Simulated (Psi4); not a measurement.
CH₂AlFS₃: interaction calculation (part 1 of 2)

- system: CH₂AlFS₃
- method: SCAN/cc-pVTZ, RKS, dispersion D3(0) (Psi4 1.11)

The geometry comes from this level: GFN2-xTB.

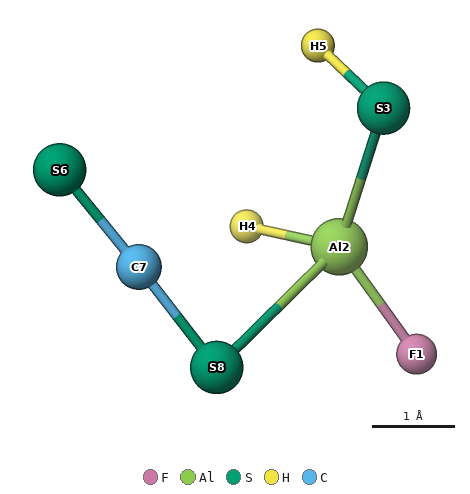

*The structure as given in the input (ball-and-stick view, seen at a tilt; atoms are numbered from 1 in the order of the input). Sticks mark near contacts.*

### Input (job.py)
```python
import psi4

psi4.set_memory(1600000000)
psi4.set_num_threads(1)
psi4.set_output_file('run.log', False)

mol = psi4.geometry("""
0 1
F      0.552890    -2.582550     0.274620
Al     0.661140    -0.986130    -0.123910
S      1.762300     0.539900     1.019250
H      0.323890    -0.623050    -1.565980
H      1.916010     1.224990    -0.109980
--
0 1
S     -1.670740     2.267100    -0.353030
C     -1.725120     0.814960     0.167080
S     -1.820360    -0.655230     0.691940
units angstrom
symmetry c1
no_reorient
no_com
""")

psi4.set_options(dict(reference='rks'))

result = psi4.energy('scan-d3zero2b/cc-pVTZ', bsse_type='cp', molecule=mol)
print('E =', round(result, 9))
```

Machine: 1 thread of Intel Xeon (Granite Rapids), 64 GiB of memory available, shared host.

Launched with:
```bash
python job.py
```

### Log
```
Psi4 1.11 release

   => Loading Basis Set <=

    Name: CC-PVTZ
    Role: ORBITAL
    Keyword: BASIS

   => SCAN-D3: Empirical Dispersion <=

        s6 =       1.000000
        s8 =       0.000000
       sr6 =       1.324000
    alpha6 =      14.000000
       sr8 =       1.000000

         ---------------------------------------------------------
                                   SCF
                              RKS Reference
                        1 Threads,   1525 MiB Core
         ---------------------------------------------------------

  ==> Geometry <==

    Molecular point group: c1
    Full point group: C1

    Geometry (in Bohr), charge = 0, multiplicity = 1:

       Center              X                  Y                   Z               Mass
    ------------   -----------------  -----------------  -----------------  -----------------
         F            1.044810677504    -4.880312205301     0.518956588573    18.998403162730
         AL           1.249373530585    -1.863515624098    -0.234155964206    26.981538530000
         S            3.330264350894     1.020263135135     1.926103353373    31.972071174400
         H            0.612063394775    -1.177393862466    -2.959273317944     1.007825032230
         H            3.620734153638     2.314895606425    -0.207832079278     1.007825032230
      Gh(S)          -3.157241026847     4.284198099025    -0.667130014070    31.972071174400
      Gh(C)          -3.260004333550     1.540051203203     0.315735441041    12.000000000000
      Gh(S)          -3.439981849738    -1.238205249184     1.307577095249    31.972071174400

  Running in c1 symmetry.

  Rotational constants: A =      0.05787  B =      0.03242  C =      0.02386 [cm^-1]
  Rotational constants: A =   1734.84667  B =    971.80972  C =    715.22157 [MHz]
  Nuclear repulsion =  129.122587470362333

  Charge       = 0
  Multiplicity = 1
  Electrons    = 40
  Nalpha       = 20
  Nbeta        = 20

  ==> Algorithm <==

  SCF Algorithm Type is DF.
  DIIS enabled.
  MOM disabled.
  Fractional occupation disabled.
  Guess Type is SAD.
  Energy threshold   = 1.00e-06
  Density threshold  = 1.00e-06
  Integral threshold = 1.00e-12

  ==> Primary Basis <==

  Basis Set: CC-PVTZ
    Blend: CC-PVTZ
    Number of shells: 80
    Number of basis functions: 224
    Number of Cartesian functions: 256
    Spherical Harmonics?: true
    Max angular momentum: 3

  ==> DFT Potential <==

   => LibXC <=

    Version 7.1.2

   => Composite Functional: SCAN-D3ZERO2B <=

    Deriv               =              1
    GGA                 =           TRUE
    Meta                =           TRUE

    Exchange Hybrid     =          FALSE
    MP2 Hybrid          =          FALSE

   => Exchange Functionals <=

    1.0000   XC_MGGA_X_SCAN

   => Correlation Functionals <=

    1.0000   XC_MGGA_C_SCAN

   => LibXC Density Thresholds  <==

    XC_MGGA_C_SCAN:  1.00E-15
    XC_MGGA_X_SCAN:  1.00E-15

   => Molecular Quadrature <=

    Radial Scheme          =       TREUTLER
    Pruning Scheme         =           NONE
    Nuclear Scheme         =       TREUTLER

    Blocking Scheme        =         OCTREE
    BS radius alpha        =              1
    Pruning alpha          =              1
    Radial Points          =             75
    Spherical Points       =            302
    Total Points           =         171959
    Total Blocks           =           1364
    Max Points             =            256
    Max Functions          =            220
    Weights Tolerance      =       1.00E-15

   => Loading Basis Set <=

    Name: (CC-PVTZ AUX)
    Role: JKFIT
    Keyword: DF_BASIS_SCF

  ==> Integral Setup <==

  DFHelper Memory: AOs need 0.267 GiB; user supplied 0.267 GiB.
  SCF_SUBTYPE=INCORE selected. In-core MEM_DF algorithm will be used.
  Using in-core AOs.

  ==> MemDFJK: Density-Fitted J/K Matrices <==

    J tasked:                   Yes
    K tasked:                    No
    wK tasked:                   No
    Memory [MiB]:               272
    Algorithm:                 Core
    Schwarz Cutoff:           1E-12
    Mask sparsity (%):       3.8225
    Fitting Condition:        1E-10

   => Auxiliary Basis Set <=

  Basis Set: (CC-PVTZ AUX)
    Blend: CC-PVTZ-JKFIT
    Number of shells: 218
    Number of basis functions: 702
    Number of Cartesian functions: 842
    Spherical Harmonics?: true
    Max angular momentum: 4

  Cached 33.4% of DFT collocation blocks in 0.681 [GiB].

  Minimum eigenvalue in the overlap matrix is 7.9080518147E-04.
  Reciprocal condition number of the overlap matrix is 1.4261661321E-04.
    Using symmetric orthogonalization.

  ==> Pre-Iterations <==

  SCF Guess: Superposition of Atomic Densities via on-the-fly atomic UHF (no occupation information).

   -------------------------
    Irrep   Nso     Nmo
   -------------------------
     A        224     224
   -------------------------
    Total     224     224
   -------------------------

  ==> Iterations <==

                           Total Energy        Delta E     RMS |[F,P]|

   @DF-RKS iter SAD:  -741.34650274303635   -7.41347e+02   0.00000e+00
   @DF-RKS iter   1:  -741.70758306998721   -3.61080e-01   2.84146e-03 ADIIS/DIIS
   @DF-RKS iter   2:  -741.48660440521280    2.20979e-01   4.77917e-03 ADIIS/DIIS
   @DF-RKS iter   3:  -741.84033019911578   -3.53726e-01   8.87216e-04 ADIIS/DIIS
   @DF-RKS iter   4:  -741.85488987579492   -1.45597e-02   1.45320e-04 ADIIS/DIIS
   @DF-RKS iter   5:  -741.85537237941105   -4.82504e-04   5.99108e-05 DIIS
   @DF-RKS iter   6:  -741.85548123088245   -1.08851e-04   2.19084e-05 DIIS
   @DF-RKS iter   7:  -741.85549617634183   -1.49455e-05   3.95839e-06 DIIS
   @DF-RKS iter   8:  -741.85549655616455   -3.79823e-07   9.57160e-07 DIIS
  Energy and wave function converged.

  ==> Post-Iterations <==

   Electrons on quadrature grid:
      Ntotal   =   39.9999892278 ; deviation = -1.077e-05

    Orbital Energies [Eh]
    ---------------------

    Doubly Occupied:

       1A    -88.546800     2A    -55.767197     3A    -24.469745
       4A     -7.878479     5A     -5.822481     6A     -5.817962
       7A     -5.815380     8A     -4.108204     9A     -2.645801
      10A     -2.639646    11A     -2.638334    12A     -1.116970
      13A     -0.699693    14A     -0.434820    15A     -0.397012
      16A     -0.376936    17A     -0.373558    18A     -0.353300
      19A     -0.289157    20A     -0.261268

    Virtual:

      21A     -0.068756    22A     -0.017989    23A     -0.002735
      24A      0.026189    25A      0.078121    26A      0.105550
      27A      0.113602    28A      0.130838    29A      0.141183
      30A      0.156295    31A      0.173746    32A      0.182976
      33A      0.191517    34A      0.210416    35A      0.224119
      36A      0.241466    37A      0.270719    38A      0.281891
      39A      0.296338    40A      0.301820    41A      0.313651
      42A      0.330891    43A      0.350189    44A      0.370668
      45A      0.385704    46A      0.405392    47A      0.422651
      48A      0.431697    49A      0.449352    50A      0.465740
      51A      0.475203    52A      0.499206    53A      0.523807
      54A      0.558492    55A      0.602567    56A      0.655273
      57A      0.684951    58A      0.699374    59A      0.719273
      60A      0.723035    61A      0.746540    62A      0.761164
      63A      0.776499    64A      0.787434    65A      0.832554
      66A      0.849936    67A      0.857683    68A      0.885011
      69A      0.887235    70A      0.916084    71A      0.920672
      72A      0.936555    73A      0.951869    74A      0.959078
      75A      0.974203    76A      0.980773    77A      0.988391
      78A      0.997869    79A      1.014747    80A      1.035862
      81A      1.039603    82A      1.052230    83A      1.078697
      84A      1.080463    85A      1.092367    86A      1.140154
      87A      1.146210    88A      1.155076    89A      1.194619
      90A      1.200785    91A      1.214172    92A      1.282910
      93A      1.296841    94A      1.312883    95A      1.331775
      96A      1.401798    97A      1.414963    98A      1.431376
      99A      1.462108   100A      1.510426   101A      1.573506
     102A      1.610143   103A      1.645978   104A      1.664775
     105A      1.675360   106A      1.729709   107A      1.768343
     108A      1.803167   109A      1.812788   110A      1.823441
     111A      1.836501   112A      1.903012   113A      1.939475
     114A      1.971555   115A      2.001356   116A      2.028950
     117A      2.043381   118A      2.087209   119A      2.131994
     120A      2.150257   121A      2.192831   122A      2.215614
     123A      2.258517   124A      2.277803   125A      2.382316
     126A      2.432777   127A      2.445210   128A      2.477143
     129A      2.482634   130A      2.507615   131A      2.535397
     132A      2.552084   133A      2.607667   134A      2.664423
     135A      2.686600   136A      2.723233   137A      2.737056
     138A      2.847590   139A      2.881961   140A      2.904967
     141A      2.934250   142A      2.946778   143A      2.966121
     144A      3.079062   145A      3.153060   146A      3.247795
     147A      3.276416   148A      3.315051   149A      3.330462
     150A      3.360137   151A      3.375011   152A      3.402452
     153A      3.423061   154A      3.428183   155A      3.443552
     156A      3.448837   157A      3.454792   158A      3.456971
     159A      3.464916   160A      3.481836   161A      3.492176
     162A      3.514416   163A      3.526665   164A      3.555366
     165A      3.586902   166A      3.620458   167A      3.659922
     168A      3.748948   169A      3.778798   170A      3.782935
     171A      3.788256   172A      3.884625   173A      3.905725
     174A      3.977384   175A      3.988831   176A      4.042044
     177A      4.117831   178A      4.145510   179A      4.175599
     180A      4.213958   181A      4.280414   182A      4.462308
     183A      4.553177   184A      4.594628   185A      4.651420
     186A      4.677425   187A      4.776669   188A      4.797771
     189A      4.811573   190A      4.832235   191A      4.858763
     192A      4.875240   193A      5.083765   194A      5.110236
     195A      5.163532   196A      5.707417   197A      6.187017
     198A      6.239794   199A      6.994341   200A      7.019509
     201A      7.020109   202A      7.022274   203A      7.025335
     204A      7.038123   205A      7.041626   206A      7.044585
     207A      8.422063   208A      8.451749   209A      8.566762
     210A      8.670449   211A      8.711097   212A      8.759460
     213A     11.400267   214A     12.309630   215A     12.718776
     216A     23.692874   217A     23.774179   218A     23.869368
     219A     23.997565   220A     24.263112   221A     25.044650
     222A     35.636005   223A    141.319525   224A    141.381870

    Final Occupation by Irrep:
              A
    DOCC [    20 ]
    NA   [    20 ]
    NB   [    20 ]

  @DF-RKS Final Energy:  -741.85549655616455

   => Energetics <=

    Nuclear Repulsion Energy =            129.1225874703623333
    One-Electron Energy =               -1285.5135870314511521
    Two-Electron Energy =                 470.1908359212978326
    DFT Exchange-Correlation Energy =     -55.6552196322914554
    Empirical Dispersion Energy =          -0.0001132840820200
    VV10 Nonlocal Energy =                  0.0000000000000000
    Total Energy =                       -741.8554965561645531

Computation Completed

Properties will be evaluated at   0.000000,   0.000000,   0.000000 [a0]

Properties computed using the SCF density matrix

 Multipole Moments:

 ------------------------------------------------------------------------------------
     Multipole            Electronic (a.u.)      Nuclear  (a.u.)        Total (a.u.)
 ------------------------------------------------------------------------------------

 L = 1.  Multiply by 2.5417464519 to convert [e a0] to [Debye]
 Dipole X            :        -83.3821253           83.1621792           -0.2199461
 Dipole Y            :         51.1663589          -50.6868011            0.4795578
 Dipole Z            :        -29.5432707           29.2771300           -0.2661407
 Magnitude           :                                                    0.5909170

 ------------------------------------------------------------------------------------

	total time  =         21 seconds =       0.35 minutes

    Psi4 run time: 0:00:21.19

    -----------------------------------------------------------------------
                               Psi4 1.11 release

    h
    h
    h

    -----------------------------------------------------------------------
```

Timing: the Psi4 run behind this (8 atoms in its input) took 75 s of wall time on one thread of Intel Xeon 6975P-C (Granite Rapids). The machine was shared with other jobs.
